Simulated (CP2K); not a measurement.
# Methylpyrazine: bond lengths and angles

Methylpyrazine (C₅H₆N₂), its geometry optimised with PBE in CP2K. Hydrogen atoms carry no label.

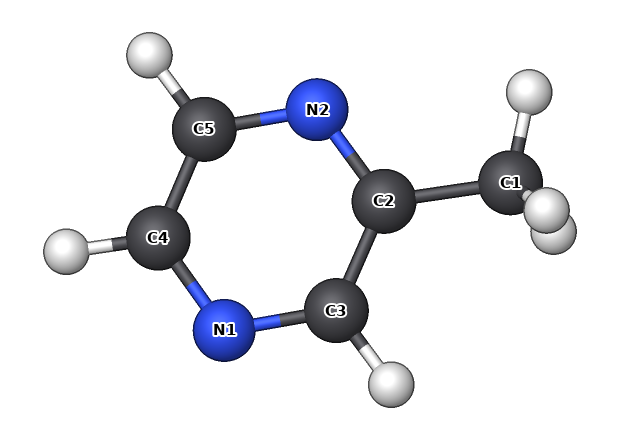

All atoms other than hydrogen lie in one plane, to within 0.01 Å. Among the bonds without hydrogen the shortest is a C–N bond with 1.340 Å, the longest a C–C bond with 1.504 Å.

| bond | length (Å) |
| --- | --- |
| C1–C2 | 1.504 |
| C2–C3 | 1.409 |
| C2–N2 | 1.347 |
| C3–N1 | 1.340 |
| N1–C4 | 1.346 |
| C4–C5 | 1.396 |
| C5–N2 | 1.345 |

| angle | degrees |
| --- | --- |
| C1–C2–C3 | 121.6 |
| C1–C2–N2 | 117.8 |
| C3–C2–N2 | 120.5 |
| C2–C3–N1 | 123.3 |
| C3–N1–C4 | 115.5 |
| N1–C4–C5 | 121.8 |
| C4–C5–N2 | 122.6 |
| C2–N2–C5 | 116.3 |

Measured cost: 6.9 min on 2 threads of Arm Neoverse N1, shared host (CP2K, relaxation, PBE, C5H6N2, 13 atoms, basis TZV2P-MOLOPT).
